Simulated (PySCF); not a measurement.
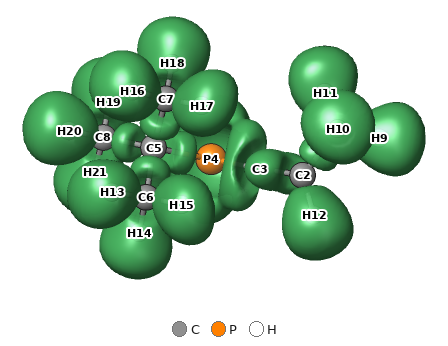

*C7H13P (SMILES CC=C=PC(C)(C)C). Isosurface of the ELF at 0.75 (green), seen at a tilt. Core shells and regions of very low density are left out.*

Geometry: GFN2-xTB.

These are results of PySCF 2.14.0, PBE0/pcSseg-1, SCF density, gas phase, non-relativistic, not measurements.

```xyz
21

C     3.3488    0.3725    0.9409
C     2.5773    0.0458   -0.3033
C     1.4102    0.5405   -0.5951
P     0.0168    1.2986   -0.9913
C    -1.2494    0.1002   -0.1925
C    -1.1160   -1.2802   -0.8297
C    -1.0031    0.0215    1.3116
C    -2.6395    0.6731   -0.4669
H     4.3319    0.7609    0.6768
H     3.4934   -0.5272    1.5394
H     2.8222    1.1136    1.5369
H     3.0489   -0.6728   -0.9670
H    -1.8711   -1.9550   -0.4274
H    -1.2495   -1.2217   -1.9094
H    -0.1327   -1.7013   -0.6289
H    -1.7435   -0.6267    1.7796
H    -0.0125   -0.3791    1.5177
H    -1.0767    1.0087    1.7663
H    -2.7395    1.6661   -0.0307
H    -3.4051    0.0301   -0.0345
H    -2.8198    0.7494   -1.5382
```

Question: Describe the localisation domains.

Answer: The surface consists of five regions between bonded C–C atoms (shared pairs), one region between bonded C–P atoms (shared pairs), 13 regions around hydrogen nuclei and one region on P in which the atom's valence shell and bonds are merged. Along the contacts the grid gives the following. C–C (1.30 Å): the ELF peaks at about 0.90 between the atoms (a short, multiple covalent bond). C–P (1.64 Å): the ELF peaks at about 0.90 between the atoms: localised, covalent bonding.

Run time: the PBE0/pcSseg-1 NMR shielding run behind this (21 atoms in its input) took 40 s of wall time on one thread of Arm Neoverse V2, with a peak memory of 1 GiB. The host was shared with other jobs.
